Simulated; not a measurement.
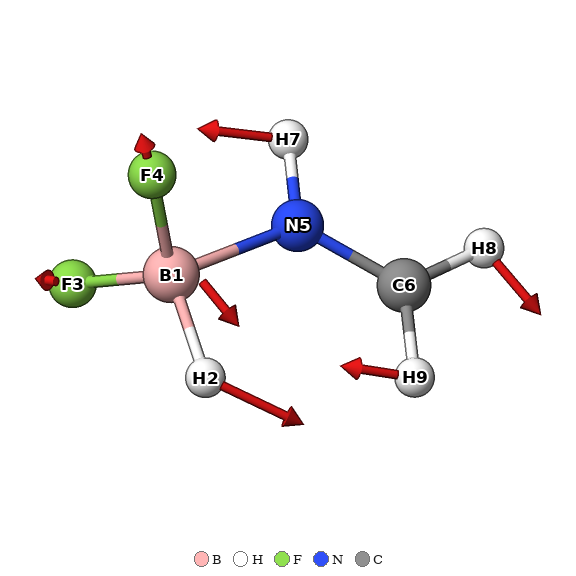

The arrows show one normal mode. Harmonic vibrations computed with RKS PBE0-D4/def2-TZVP at a stationary point of the same level.

At what wavenumber does it lie?

Answer. 1030 cm⁻¹; it is mode 8 of 21 counted from the lowest.

The PBE0-D4/def2-TZVP vibrational analysis behind this (9 atoms in its input) took 71 s of wall time on 4 threads (processor not recorded). The program was a development build.
